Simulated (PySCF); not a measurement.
## Electronic structure of C$_{7}$H$_{15}$NSi in real space

```csv
atom,x (Å),y (Å),z (Å)
C,-1.4064,-2.3847,-1.0583
C,-0.5930,-1.6835,-0.2974
C,0.8988,-1.6529,-0.1035
C,0.7554,-0.2727,0.5720
C,1.2273,0.8924,-0.2851
C,2.7472,1.0112,-0.2925
C,-0.7949,-0.4801,0.5931
N,-1.6700,0.5462,0.1197
Si,-2.3458,1.7689,1.1172
H,-1.0498,-3.1876,-1.6828
H,-2.4638,-2.1812,-1.0800
H,1.4876,-1.6748,-1.0196
H,1.2619,-2.4346,0.5630
H,1.2028,-0.2002,1.5654
H,0.7921,1.8175,0.1011
H,0.8694,0.7571,-1.3091
H,3.0636,1.8312,-0.9330
H,3.1191,1.1972,0.7126
H,3.2021,0.0941,-0.6595
H,-1.1336,-0.7665,1.5932
H,-1.5184,0.7469,-0.8570
H,-3.0082,1.0744,2.2214
H,-3.2734,2.4759,0.2385
H,-1.3817,2.7257,1.6886
```

Geometry: GFN2-xTB.

Theory: PBE0/pcSseg-1, SCF density, gas phase, non-relativistic (PySCF 2.14.0).

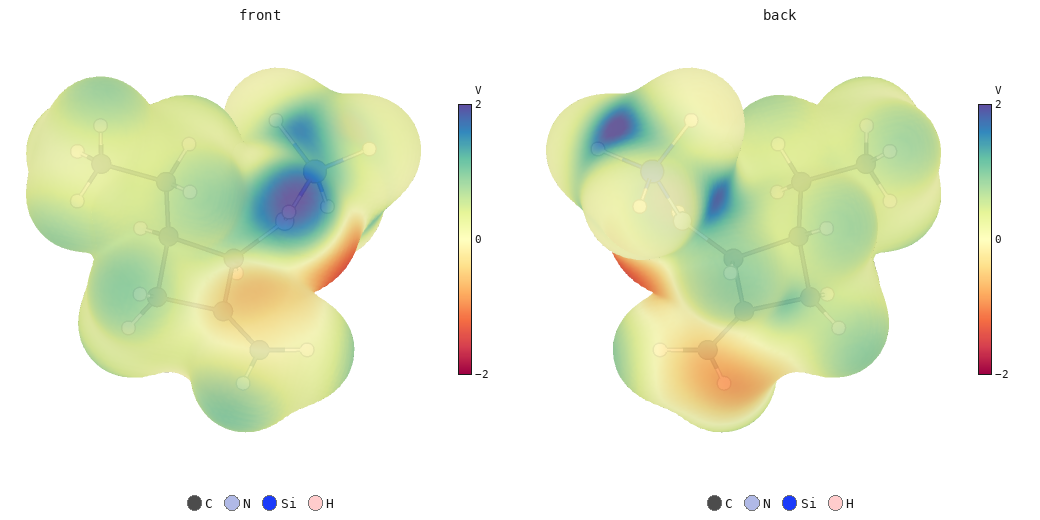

Figure 1. The molecular electrostatic potential painted on the density surface at 0.004 e/bohr³, seen from the front and from behind; the colour scale runs from red (negative) to blue (positive).

### Where is the surface potential most negative and most positive?

The most negative region (about −1.3 V, or −30 kcal/mol for a unit charge) lies over N8, the most positive (about +1.9 V, or +44 kcal/mol for a unit charge) over Si9 and H21. N8 is a likely acceptor of a hydrogen bond.

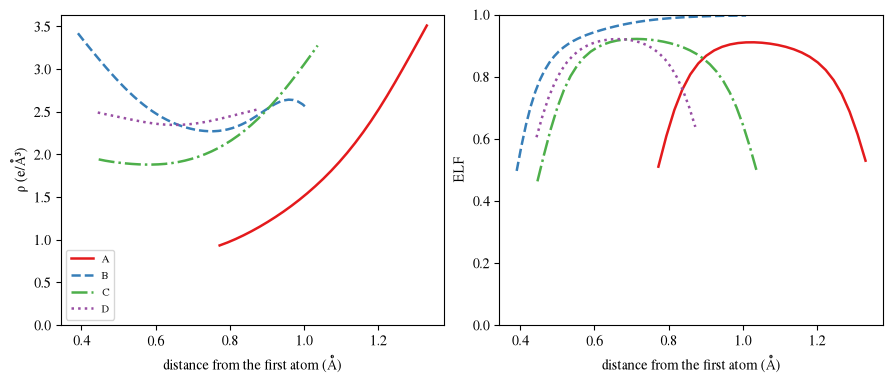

Figure 2. Total electron density and electron localisation function along straight lines between neighbouring atoms. The curves leave out the atomic cores.

### Which curve belongs to which contact (C–C, C–N, N–H and Si–N)? The first atom named is at distance zero.

Curve A: Si–N (1.72 Å): ρ at the midpoint is about 1.1 e/Å³; the ELF peaks at about 0.90 between the atoms; a shared but strongly polarised pair. Curve B: N–H (1.01 Å): ρ at the midpoint is about 2.8 e/Å³; the ELF climbs to about 1 towards the hydrogen, as it does in any bond to H: a covalent bond by its length. Curve C: C–N (1.43 Å): the density is about 2 e/Å³ at the midpoint; the ELF peaks at about 0.90 between the atoms (a covalent bond). Curve D: C–C (1.32 Å): the density is about 2.3 e/Å³ at the midpoint; the ELF peaks at about 0.90 between the atoms; a multiple bond.

Cost: the PBE0/pcSseg-1 NMR shielding run behind this (24 atoms in its input) took 4.4 min on one thread of Intel Xeon at 2.5 GHz, with a peak memory of 1 GiB. The host was shared with other jobs, which can slow a run.
